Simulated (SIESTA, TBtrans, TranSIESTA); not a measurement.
# Green-function transport: two Fe(110) faces with their outer planes 5.0 Å apart, part 5 of 6

How much does the conductance of two Fe(110) faces with their outer planes 5.0 Å apart change when one lead's moments are turned? The current runs along the third cell vector; the first and last atoms are layers of the leads.

SIESTA 5.4.2, TranSIESTA 5.4.2 and TBtrans 5.4.2; LDA, numerical atomic orbitals (SZP), PseudoDojo norm-conserving files converted to PSML; Green functions with half-infinite leads (the session's first sound run).

So far, conductance (G₀): step 4 (transmission at zero bias, case parallel) 0.0657.

**7. The open system under bias, bias 0.6 V**

This step: LDA, numerical atomic orbitals (SZP), PseudoDojo norm-conserving files converted to PSML; open system by non-equilibrium Green functions (TranSIESTA 5.4.2).

Moments parallel. The bias moves on to 0.6 V from the last converged density.

DEV.fdf reads:

```
SystemLabel DEV
NumberOfAtoms 12
NumberOfSpecies 1
%block ChemicalSpeciesLabel
  1 26 Fe
%endblock ChemicalSpeciesLabel
LatticeConstant 1.0 Ang
%block LatticeVectors
  2.830000 0.000000 0.000000
  1.415000 2.001112 0.000000
  0.000000 0.000000 27.012234
%endblock LatticeVectors
AtomicCoordinatesFormat Ang
%block AtomicCoordinatesAndAtomicSpecies
  0.000000 0.000000 1.000556 1
  1.415000 0.000000 3.001668 1
  0.000000 0.000000 5.002780 1
  1.415000 0.000000 7.003893 1
  0.000000 0.000000 9.005005 1
  1.415000 0.000000 11.006117 1
  0.000000 0.000000 16.006117 1
  1.415000 0.000000 18.007229 1
  0.000000 0.000000 20.008341 1
  1.415000 0.000000 22.009454 1
  0.000000 0.000000 24.010566 1
  1.415000 0.000000 26.011678 1
%endblock AtomicCoordinatesAndAtomicSpecies
%block DM.InitSpin
  1 2.50
  2 2.50
  3 2.50
  4 2.50
  5 2.50
  6 2.50
  7 2.50
  8 2.50
  9 2.50
  10 2.50
  11 2.50
  12 2.50
%endblock DM.InitSpin
XC.Functional LDA
XC.Authors PW92
PAO.BasisSize SZP
PAO.EnergyShift 0.01 Ry
PAO.SplitNorm 0.15
Mesh.Cutoff 300 Ry
ElectronicTemperature 300 K
Spin polarized
MaxSCFIterations 120
SCF.MustConverge true
SCF.DM.Tolerance 0.002
SCF.H.Tolerance 0.03 eV
TS.SCF.DM.Tolerance 0.0001
TS.SCF.H.Tolerance 3.675e-04 Ry
SCF.Mixer.Method Pulay
SCF.Mixer.Weight 0.05
SCF.Mixer.History 4
WriteMullikenPop 1
%block kgrid.MonkhorstPack
  10 0 0 0.0
  0 10 0 0.0
  0 0 2 0.0
%endblock kgrid.MonkhorstPack
%block TS.Elecs
  Left
  Right
%endblock TS.Elecs
%block TS.Elec.Left
  HS ELEC.TSHS
  DM-init bulk
  chemical-potential Left
  semi-inf-direction -A3
  electrode-position 1
  bulk true
  Eta 0.0001 eV
  Out-of-core true
  tbt.Out-of-core false
%endblock TS.Elec.Left
%block TS.Elec.Right
  HS ELEC.TSHS
  DM-init bulk
  chemical-potential Right
  semi-inf-direction +A3
  electrode-position end -1
  bulk true
  Eta 0.0001 eV
  Out-of-core true
  tbt.Out-of-core false
%endblock TS.Elec.Right
%block TS.ChemPots
  Left
  Right
%endblock TS.ChemPots
%block TS.ChemPot.Left
  mu V/2
  contour.eq
    begin
      C-Left
      T-Left
    end
%endblock TS.ChemPot.Left
%block TS.Contour.C-Left
  part circle
  from -110.0 eV + V/2 to -10 kT + V/2
  points 40
  method g-legendre
%endblock TS.Contour.C-Left
%block TS.Contour.T-Left
  part tail
  from prev to inf
  points 10
  method g-fermi
%endblock TS.Contour.T-Left
%block TS.ChemPot.Right
  mu -V/2
  contour.eq
    begin
      C-Right
      T-Right
    end
%endblock TS.ChemPot.Right
%block TS.Contour.C-Right
  part circle
  from -110.0 eV - V/2 to -10 kT - V/2
  points 40
  method g-legendre
%endblock TS.Contour.C-Right
%block TS.Contour.T-Right
  part tail
  from prev to inf
  points 10
  method g-fermi
%endblock TS.Contour.T-Right
TS.Elecs.Neglect.Principal true
TS.Contours.Eq.Pole 2.5 eV
%block TS.Contours.nEq
  neq
%endblock TS.Contours.nEq
%block TS.Contour.nEq.neq
  part line
  from -|V|/2 - 5 kT to |V|/2 + 5 kT
  delta 0.02 eV
  method mid-rule
%endblock TS.Contour.nEq.neq
Diag.ParallelOverK true
SaveElectrostaticPotential true
DM.UseSaveDM true
SolutionMethod transiesta
TS.Voltage 0.6 eV
TS.SCF.dQ.Converge false
TS.Contours.nEq.Eta 0.005 eV
```

The run is started by

```sh
> OMP_NUM_THREADS=1 mpirun -n 4 siesta DEV.fdf > parallel.scf0.6.out
```

The program printed:

```text
[...]
initatomlists: Number of atoms, orbitals, and projectors:     12   156   216
siesta: k-grid: Number of k-points = 116
ts: Voltage                                         =    0.6000 Volts
Attempting to read DM, EDM from TSDE file... Succeeded...
InitMesh: MESH = 30 x 24 x 288 = 207360
[...]
iscf     Eharris(eV)        E_KS(eV)     FreeEng(eV)     dDmax    Ef(eV) dHmax(eV)
[...]
ts-scf:   47   -51848.586260   -51848.586722   -51848.586722  0.000186 -4.975153  0.012627
ts-q:    63.795    63.759     0.223    63.759     0.222 -0.119E-02  0.266E+02
[...]
ts-scf:   49   -51848.594189   -51848.586590   -51848.586590  0.000544 -4.975153  0.007335
ts-q:    63.796    63.759     0.223    63.759     0.222 -0.164E-03  0.266E+02
ts-scf:   50   -51848.586558   -51848.586567   -51848.586567  0.000047 -4.975153  0.004443
[...]
SCF Convergence by DM+H criterion
max |DM_out - DM_in|         :     0.0000474851
max |H_out - H_in|      (eV) :     0.0044427030
     Q(TS) - Q(dev)          :    -0.0001644925
SCF cycle converged after 50 iterations
Total charge                  [Q]  :    109.29830     82.70154    191.99984
Excess charge                [dQ]  : -1.64492E-04
siesta:         Total =  -40875.296019
siesta:         Fermi =      -4.975153
Job completed
```

Run time: 19 min. Hardware: 4 MPI ranks of Intel Xeon Platinum 8259CL at 2.50GHz (Skylake/Cascade Lake), shared host; peak memory 0.8 GiB.

Electrostatic, planar mean. Potential energy less that at 0 V, bias 0.6 V against z:

| z (Å) | potential energy less that at 0 V, bias 0.6 V (eV) |
| --- | --- |
| 0 | 0.300 |
| 2 | 0.300 |
| 4 | 0.300 |
| 6 | 0.300 |
| 8 | 0.303 |
| 10 | 0.192 |
| 12 | 0.136 |
| 14 | -0.126 |
| 16 | -0.313 |
| 18 | -0.298 |
| 20 | -0.302 |
| 22 | -0.303 |
| 24 | -0.302 |
| 26 | -0.302 |

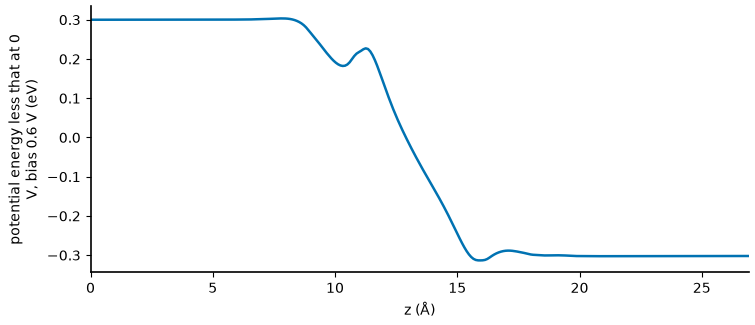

Potential energy less that at 0 V, bias 0.6 V, plotted against z.

The open region is not held to a fixed charge; it ends 1.6e-4 electron under neutrality, which is small. Between means over 1.5 Å inside either lead (below z = 11.0 and above 16.0 Å) the potential energy changes by 82.6 % of the bias.

**8. Transmission and current under bias, bias 0.6 V**

This step: LDA, numerical atomic orbitals (SZP), PseudoDojo norm-conserving files converted to PSML; open system by non-equilibrium Green functions (TBtrans 5.4.2).

TBT.fdf reads:

```
TS.Voltage 0.6 eV
%block TBT.k
  18 0 0 0.0
  0 20 0 0.0
  0 0 1 0.0
%endblock TBT.k
%block TBT.Contour.line
  from -1.02 eV to 1.02 eV
  delta 0.04 eV
  method mid-rule
%endblock TBT.Contour.line
TBT.T.Bulk true
TBT.DOS.Gf true
TBT.T.Eig 0
TBT.Elecs.Eta 0.0001 eV
%include DEV.fdf
```

The run is started by

```sh
> OMP_NUM_THREADS=1 mpirun -n 4 tbtrans TBT.fdf > parallel.tbt0.6.out
```

The program printed:

```text
[set-up: chosen lines alone; mixer, timer, moment and ruler lines and repeats of a warning are left out throughout]
                           *  WELCOME TO TBtrans  *
reinit: Reading from file TBT.fdf
reinit: System Label: DEV
tbt: Number of transport k-points = 182
tbt: Electronic temperature (reference)             =  300.0000 K
tbt: Voltage                                        =    0.6000 Volts
tbt:           >> Electrodes <<
tbt: >> Left
tbt:   Chemical shift                               =    0.300000 eV
[...]
Left principal cell is perfect!
 Right principal cell is perfect!
Region (4): [A]-device
  [ 5 -- 8 ]
  [ 1 -- 4 ]
  [ 5 -- 6 ]
  [ 9 -- 12 ]
  [ 7 -- 8 ]
Region (4): [TRI] device region
tbt: [memory] sum of electrode and sparse: 3.618 MB
tbt: Estimated file size of DEV.TBT_UP.nc: 5.640 MB
[...]
Currents (ensure entire Fermi function window):
Left -> Right, V [V] / I [A]: 0.600000     V / 0.139453E-05 A
Left -> Right, V [V] / P [W]: 0.600000     V / -.405592E-06 W
[...]
tbt: Estimated file size of DEV.TBT_DN.nc: 5.640 MB
[...]
Currents (ensure entire Fermi function window):
Left -> Right, V [V] / I [A]: 0.600000     V / 0.526657E-06 A
Left -> Right, V [V] / P [W]: 0.600000     V / -.144740E-06 W
```

Elapsed: 2.5 min, on 4 MPI ranks; peak memory 0.27 GiB.

This step gave:

- transmission of spin up: 0.06443
- transmission of spin down: 0.02339
- current: 1.92e-6 A, both spins

Each spin; bias 0.6 V. The transmission by energy, zero at the mean Fermi level:

| energy (eV) | up | down |
| --- | --- | --- |
| -1.000 | 0.0342 | 0.0372 |
| -0.880 | 0.0398 | 0.0326 |
| -0.800 | 0.0496 | 0.0273 |
| -0.760 | 0.0344 | 0.0201 |
| -0.640 | 0.0381 | 0.0289 |
| -0.520 | 0.0392 | 0.0386 |
| -0.400 | 0.0438 | 0.0441 |
| -0.280 | 0.0506 | 0.0349 |
| -0.160 | 0.0583 | 0.0112 |
| -0.040 | 0.0636 | 0.0219 |
| 0.000 | 0.0644 | 0.0234 |
| 0.040 | 0.0652 | 0.0197 |
| 0.160 | 0.0600 | 0.0208 |
| 0.280 | 0.0625 | 0.0428 |
| 0.400 | 0.0672 | 0.0506 |
| 0.520 | 0.0705 | 0.0475 |
| 0.640 | 0.0712 | 0.0467 |
| 0.760 | 0.0730 | 0.0466 |
| 0.880 | 0.0789 | 0.0301 |
| 0.960 | 0.0824 | 0.0307 |
| 1.000 | 0.0797 | 0.0324 |

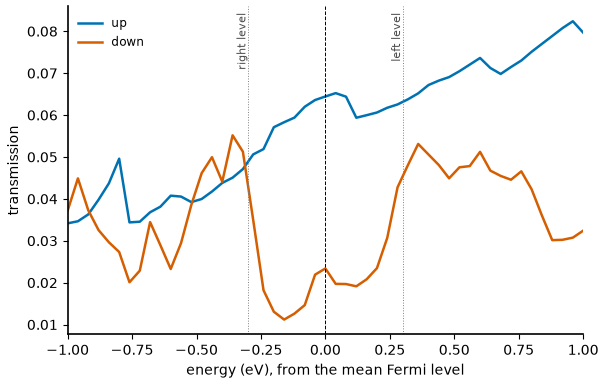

Transmission, plotted against energy.

The current is 1.92 μA for both spins, so I/V is 0.0413 G0. TBtrans prints each spin apart.

**9. Current against voltage**

This step: LDA, numerical atomic orbitals (SZP), PseudoDojo norm-conserving files converted to PSML; open system by non-equilibrium Green functions (SIESTA post-processed).

The currents of all voltages are gathered, beside the estimate that a fixed zero-bias T(E) would give.

The current through one cell, both spins by bias:

| bias (V) | self-consistent (μA) | from the zero-bias transmission (μA) |
| --- | --- | --- |
| 0.000 | 0 | 0 |
| 0.300 | 1.11 | 1.55 |
| 0.600 | 1.92 | 3.11 |

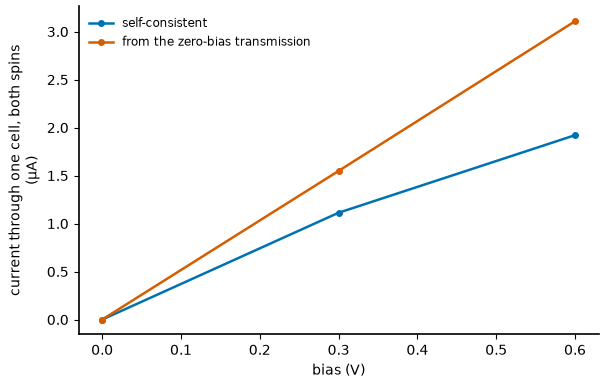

Current through one cell, both spins against bias.

**10. The second electrode, moments turned, case antiparallel**

This step: LDA, numerical atomic orbitals (SZP), PseudoDojo norm-conserving files converted to PSML; periodic bulk run (SIESTA 5.4.2).

System of this step: principal layer of the right lead, moments turned. The cell holds 4 atoms: 4 Fe. Cell: a = 2.830 Å, b = 2.451 Å, c = 8.004 Å, α = 90.0°, β = 90.0°, γ = 54.7°. The structure's axis is c.

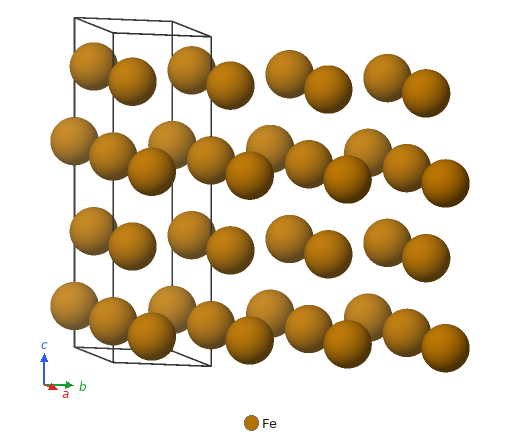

The cell of this step (iron orange). 2×3×1 cells are drawn. Some periodic images of atoms are drawn too.

With opposed moments the two leads differ, so the upper one needs an electrode run of its own, started with the moments turned.

ELECR.fdf reads:

```
SystemLabel ELECR
NumberOfAtoms 4
NumberOfSpecies 1
%block ChemicalSpeciesLabel
  1 26 Fe
%endblock ChemicalSpeciesLabel
LatticeConstant 1.0 Ang
%block LatticeVectors
  2.830000 0.000000 0.000000
  1.415000 2.001112 0.000000
  0.000000 0.000000 8.004449
%endblock LatticeVectors
AtomicCoordinatesFormat Ang
%block AtomicCoordinatesAndAtomicSpecies
  0.000000 0.000000 1.000556 1
  1.415000 0.000000 3.001668 1
  0.000000 0.000000 5.002780 1
  1.415000 0.000000 7.003893 1
%endblock AtomicCoordinatesAndAtomicSpecies
%block DM.InitSpin
  1 -2.50
  2 -2.50
  3 -2.50
  4 -2.50
%endblock DM.InitSpin
XC.Functional LDA
XC.Authors PW92
PAO.BasisSize SZP
PAO.EnergyShift 0.01 Ry
PAO.SplitNorm 0.15
Mesh.Cutoff 300 Ry
ElectronicTemperature 300 K
Spin polarized
MaxSCFIterations 200
SCF.MustConverge true
SCF.DM.Tolerance 0.0001
SCF.H.Tolerance 0.001 eV
SCF.Mixer.Method Pulay
SCF.Mixer.Weight 0.05
SCF.Mixer.History 10
WriteMullikenPop 1
%block kgrid.MonkhorstPack
  10 0 0 0.0
  0 10 0 0.0
  0 0 12 0.0
%endblock kgrid.MonkhorstPack
Diag.ParallelOverK true
TS.HS.Save true
TS.DE.Save true
```

The run is started by

```sh
> OMP_NUM_THREADS=1 mpirun -n 4 siesta ELECR.fdf > antiparallel.lead2.out
```

The program printed:

```text
[set-up: chosen lines alone; mixer, timer, moment and ruler lines and repeats of a warning are left out throughout]
                           *  WELCOME TO SIESTA  *
reinit: Reading from file ELECR.fdf
reinit: System Label: ELECR
Semicore shell(s) with  8 electrons included in the valence for Fe
# WARNING: This information might be incomplete!
siesta: System type = bulk
initatomlists: Number of atoms, orbitals, and projectors:      4    52    72
redata: Spin configuration                          = collinear
redata: Mesh Cutoff                                 =   300.0000 Ry
redata: Max. number of SCF Iter                     =      200
Total number of electrons:    64.000000
siesta: k-grid: Number of k-points = 660
Attempting to read DM from file... Failed...
InitMesh: MESH = 30 x 24 x 90 = 64800
InitMesh: Mesh cutoff (required, used) =   300.000   349.401 Ry
[...]
iscf     Eharris(eV)        E_KS(eV)     FreeEng(eV)     dDmax    Ef(eV) dHmax(eV)
   scf:    1   -13602.370819   -13622.432153   -13622.439066  0.892433 -2.383685  6.958051
   scf:    2   -13623.782943   -13623.117480   -13623.124574  0.015269 -2.608091  6.246500
   scf:    3   -13626.950431   -13625.942085   -13625.950832  0.115245 -4.561174  0.359065
   scf:    4   -13625.918030   -13625.946538   -13625.954874  0.012889 -4.316531  0.568078
   scf:    5   -13625.987319   -13625.966958   -13625.974549  0.009209 -4.335573  0.207628
   scf:    6   -13625.971439   -13625.969354   -13625.976985  0.001305 -4.358724  0.138845
   scf:    7   -13625.971823   -13625.970895   -13625.978615  0.001887 -4.391808  0.036403
   scf:    8   -13625.971428   -13625.971169   -13625.978819  0.001206 -4.395410  0.009572
   scf:    9   -13625.971197   -13625.971183   -13625.978824  0.000107 -4.395407  0.007837
   scf:   10   -13625.971241   -13625.971214   -13625.978835  0.000606 -4.397383  0.007258
mix: Pulay -- inversion failed, > SVD [rank/size] 6 / 9
   scf:   11   -13625.971203   -13625.971209   -13625.978835  0.000088 -4.397518  0.006230
   scf:   12   -13625.971232   -13625.971222   -13625.978839  0.000215 -4.394698  0.001313
   scf:   13   -13625.971220   -13625.971221   -13625.978839  0.000025 -4.395074  0.000267
SCF Convergence by DM+H criterion
max |DM_out - DM_in|         :     0.0000249667
max |H_out - H_in|      (eV) :     0.0002669908
SCF cycle converged after 13 iterations
[...]
siesta: E_KS(eV) =           -13625.9712
[...]
Max    0.009945    constrained
[...]
siesta: Final energy (eV):
siesta:  Band Struct. =   -2301.355083
siesta:       Kinetic =    6301.838191
siesta:       Hartree =    3356.983377
siesta:         Edftu =       0.000000
siesta:       Eso     =       0.000000
siesta:    Ext. field =       0.000000
siesta:         Exch. =   -1769.627066
siesta:         Corr. =    -147.821481
siesta:     Bulk bias =       0.000000
siesta:   Exch.-corr. =   -1917.448547
siesta:  Ion-electron =  -13380.255540
siesta:       Ion-ion =   -7987.088703
siesta:       Ekinion =       0.000000
siesta: D3 dispersion =       0.000000
siesta:         Total =  -13625.971221
siesta:         Fermi =      -4.395074
[...]
WARNING: BASIS_ENTHALPY and BASIS_HARRIS_ENTHALPY files are deprecated. They will be removed in future releases.
[...]
Mulliken Atomic Populations:
Atom #   charge [q] valence [e]      Sz [e]  Species
     1    -0.000000   16.000000   -2.122072  Fe
     2    -0.000000   16.000000   -2.122072  Fe
     3     0.000000   16.000000   -2.122073  Fe
     4     0.000000   16.000000   -2.122073  Fe
-------------------------------------------
 Total     0.000000               -8.488290
[...]
Job completed
Job completed
```

Run time: 51 s. Hardware: 4 MPI ranks; peak memory 0.72 GiB.

This step gave:

* orbitals: 52

**11. Self-consistent junction, 0 V, case antiparallel**

This step: LDA, numerical atomic orbitals (SZP), PseudoDojo norm-conserving files converted to PSML; open system by non-equilibrium Green functions (TranSIESTA 5.4.2).

System of this step: two Fe(110) faces with their outer planes 5.0 Å apart, antiparallel. The cell holds 12 atoms: 12 Fe. Its edges and angles: a = 2.830 Å, b = 2.451 Å, c = 27.012 Å, α = 90.0°, β = 90.0°, γ = 54.7°. Regions: left electrode layer, 4 atoms (4 Fe); scattering region, 4 atoms (4 Fe); right electrode layer, 4 atoms (4 Fe). The structure's axis is c.

Changed here: antiparallel.

DEV.fdf, as its differences from that of step 7:

```diff
@@ -34,8 +34,8 @@
   6 2.50
-  7 2.50
-  8 2.50
-  9 2.50
-  10 2.50
-  11 2.50
-  12 2.50
+  7 -2.50
+  8 -2.50
+  9 -2.50
+  10 -2.50
+  11 -2.50
+  12 -2.50
 %endblock DM.InitSpin
@@ -49,3 +49,3 @@
 Spin polarized
-MaxSCFIterations 120
+MaxSCFIterations 200
 SCF.MustConverge true
@@ -54,6 +54,6 @@
 TS.SCF.DM.Tolerance 0.0001
-TS.SCF.H.Tolerance 3.675e-04 Ry
+TS.SCF.H.Tolerance 2.205e-04 Ry
 SCF.Mixer.Method Pulay
 SCF.Mixer.Weight 0.05
-SCF.Mixer.History 4
+SCF.Mixer.History 10
 WriteMullikenPop 1
@@ -80,3 +80,3 @@
 %block TS.Elec.Right
-  HS ELEC.TSHS
+  HS ELECR.TSHS
   DM-init bulk
@@ -149,3 +149,3 @@
 SolutionMethod transiesta
-TS.Voltage 0.6 eV
+TS.Voltage 0 eV
 TS.SCF.dQ.Converge false
```

The run is started by

```sh
> OMP_NUM_THREADS=1 mpirun -n 4 siesta DEV.fdf > antiparallel.scf0.out
```

The program printed:

```text
[...]
initatomlists: Number of atoms, orbitals, and projectors:     12   156   216
siesta: k-grid: Number of k-points = 116
ts: Voltage                                         =    0.0000 Volts
Attempting to read DM, EDM from TSDE file... Failed...
Attempting to read DM from file... Failed...
InitMesh: MESH = 30 x 24 x 288 = 207360
[...]
iscf     Eharris(eV)        E_KS(eV)     FreeEng(eV)     dDmax    Ef(eV) dHmax(eV)
[...]
ts-scf:   18   -51849.000841   -51848.998768   -51848.998768  0.000949 -4.617503  0.009200
[...]
ts-scf:   20   -51849.002237   -51849.000517   -51849.000517  0.000376 -4.617503  0.002498
ts-q:    63.799    63.759     0.228    63.759     0.228  0.127E-01 -0.101E-05
ts-scf:   21   -51849.001451   -51849.000978   -51849.000978  0.000053 -4.617503  0.001588
[...]
SCF Convergence by DM+H criterion
max |DM_out - DM_in|         :     0.0000528114
max |H_out - H_in|      (eV) :     0.0015880286
     Q(TS) - Q(dev)          :     0.0126754652
SCF cycle converged after 21 iterations
Total charge                  [Q]  :     96.00634     96.00634    192.01268
Excess charge                [dQ]  :  1.26755E-02
siesta:         Total =  -40875.710430
siesta:         Fermi =      -4.617503
Job completed
```

It took 5.8 min on 4 MPI ranks; peak memory 0.83 GiB.

This step gave:

```yaml
orbitals: 156
excess_charge_of_the_open_region: 0.0127 e
```

The potential energy less E_F, planar mean oscillates, so the rows of the table below give means over windows of 2.06 Å about each position, cut where the curve ends. Its maxima inside the range that stand out by 2 % of the span (Å: eV): 2.0: -1.97, 4.0: -1.87, 6.0: -1.70, 8.0: -1.74, 10.0: -1.97, 13.5: 4.63, 17.0: -1.97, 19.0: -1.74, 21.0: -1.70, 23.0: -1.87, 25.0: -1.97. Its minima: 1.0: -32.8, 3.0: -32.9, 5.0: -32.6, 7.0: -32.5, 9.0: -32.7, 11.0: -32.5, 16.0: -32.5, 18.0: -32.7, 20.0: -32.5, 22.0: -32.6, 24.0: -32.9, 26.0: -32.8.

Electrostatic, planar mean. Table of potential energy less E_F, planar mean by z; means over each step:

| z (Å) | potential energy less E_F, planar mean (eV) |
| --- | --- |
| 1.03 | -13.6 |
| 3.09 | -13.5 |
| 5.15 | -13.4 |
| 7.21 | -13.3 |
| 9.27 | -13.4 |
| 11.33 | -12.3 |
| 13.39 | 4.33 |
| 15.45 | -11.0 |
| 17.51 | -13.6 |
| 19.57 | -13.5 |
| 21.63 | -13.5 |
| 23.69 | -13.6 |
| 25.75 | -13.6 |

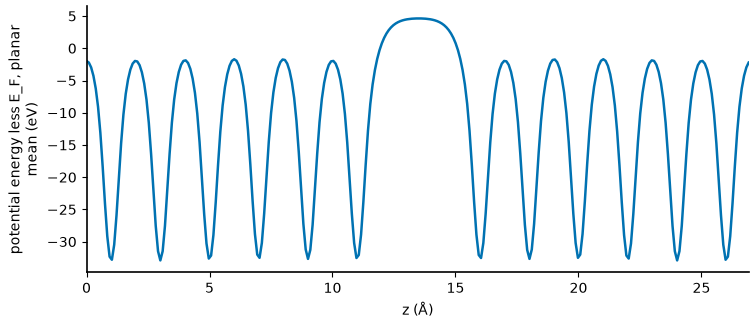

Potential energy less E_F, planar mean, plotted against z.

The open region is not held to a fixed charge; it ends 0.013 electron over neutrality, which is small.

(Continued in part 6 of 6.)

[Logs are printed without paths, hosts, clocks, repeated set-up lines and the standing remarks that a program may print on its own settings, such as how far it seeks lower states.]

[Hosts, paths, dates, database ids (printed as entryN), source tags and the programs' standing remarks are cut or masked in the printed files.]

[The hand estimate by Mott's formula is printed only where it lies within 25 % of the full integral.]
